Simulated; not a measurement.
ClH₃OSi

Input file:

```
crystal:
  periodic: [false, false, false]
  atoms:
    - {symbol: Si, position_ang: [-0.258886, 0.170953, 0.239063]}
    - {symbol: Cl, position_ang: [0.557048, 1.935763, -0.426849]}
    - {symbol: H, position_ang: [0.270716, -0.030927, 1.607152]}
    - {symbol: O, position_ang: [0.117774, -1.069412, -0.753543]}
    - {symbol: H, position_ang: [-1.727882, 0.289701, 0.208781]}
    - {symbol: H, position_ang: [1.041229, -1.296078, -0.874504]}
basis:
  gaussian: {orbitals: def2-TZVPP}
hamiltonian: {xc: pbe0, dispersion: d4}
output: {orbitals: {seedname: orbitals}}
```

Command:

```sh
dft run in.yaml --threads 2 --pin off --events-out ev --progress --plain --max-ram 4352MiB
```

The product side of a reaction path; geometry: PBE0-D4/def2-TZVP.

These are results of RKS PBE0-D4/def2-TZVPP, not measurements.

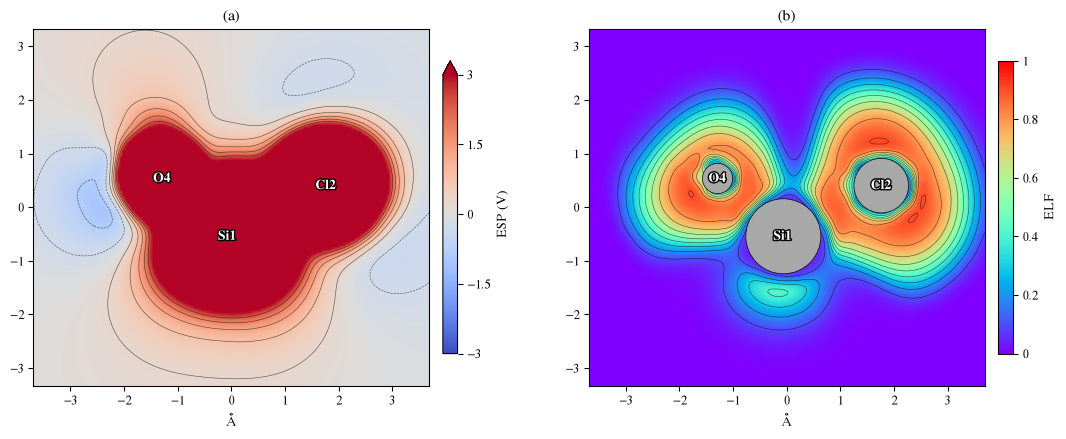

Figure 1. (a) electrostatic potential; (b) electron localisation function on the plane of atoms Cl2, Si1 and O4. Grey discs cover the atomic cores in the ELF map.

### What does the map show?

The section cuts through Si, Cl and O sites.
Si–O (1.63 Å): the ELF peaks at about 0.85 between the atoms: a shared but strongly polarised pair.
Si–Cl (2.06 Å): the ELF peaks at about 0.85 between the atoms; a polar covalent bond.
The ELF also peaks beside Cl2 and O4, away from the bonds: lone-pair regions.
In this plane, outside the dense part of the molecule, the potential is most negative (−1.0 V) near O4.

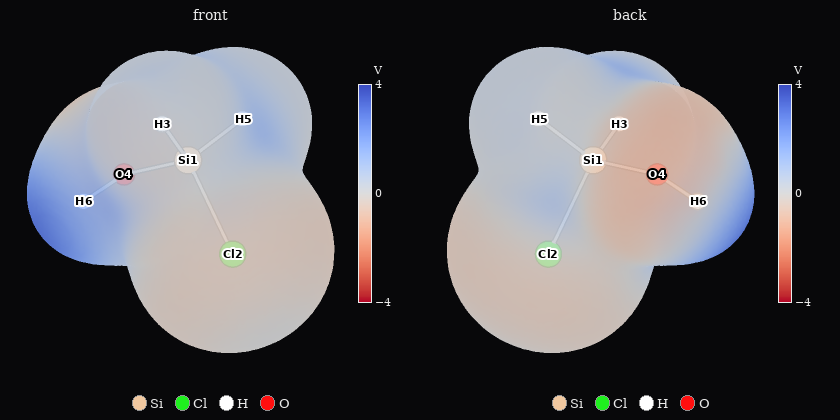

Figure 2. The molecular electrostatic potential painted on the density surface at 0.002 e/bohr³, seen from the front and from behind; red is negative and blue positive.

### Describe the electrostatic potential map.

The most negative region (about −1.1 V) lies over O4, the most positive (about +3.0 V) over H6. O4 is a likely acceptor of a hydrogen bond.

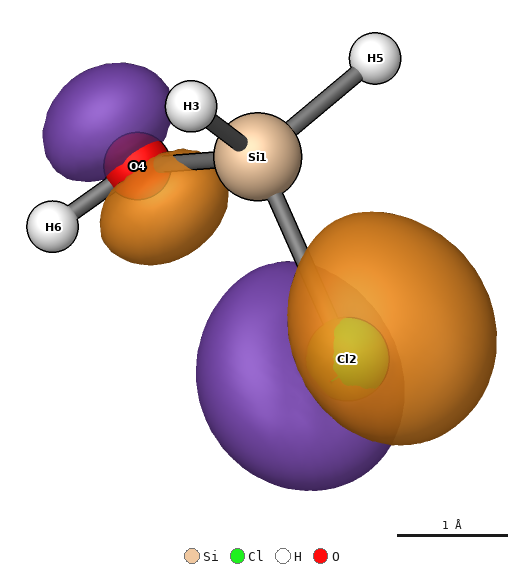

Figure 3. The HOMO−1 at ±0.15 Å⁻³ᐟ² (orange and purple are the two phases), seen at a tilt.

### What is the character of this orbital?

It lies mainly on Cl2 (about 75 %) and O4 (about 15 %); largely a lone pair of Cl2. Its energy is −9.32 eV.

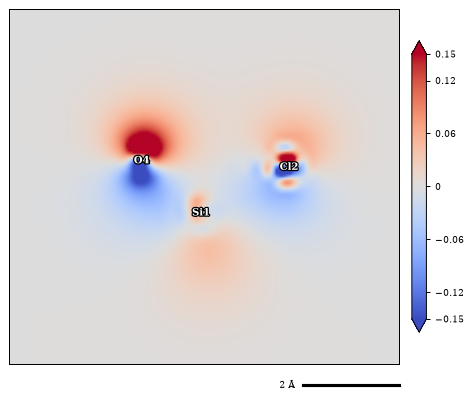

Figure 4. The HOMO on the plane of atoms Cl2, Si1 and O4 (values in Å⁻³ᐟ²; the overall sign is arbitrary).

### Describe this orbital and give its energy.

By Hirshfeld shares it lies mainly on Cl2 (about 50 %), Si1 (about 20 %), H3 (about 15 %), H5 (about 10 %) and O4 (about 5 %). Its energy is −8.88 eV.

The PBE0-D4/def2-TZVPP run behind this (6 atoms in its input) took 1.4 s of wall time on 2 threads of Arm Neoverse V2. The host was shared with other jobs. The program was a development build.
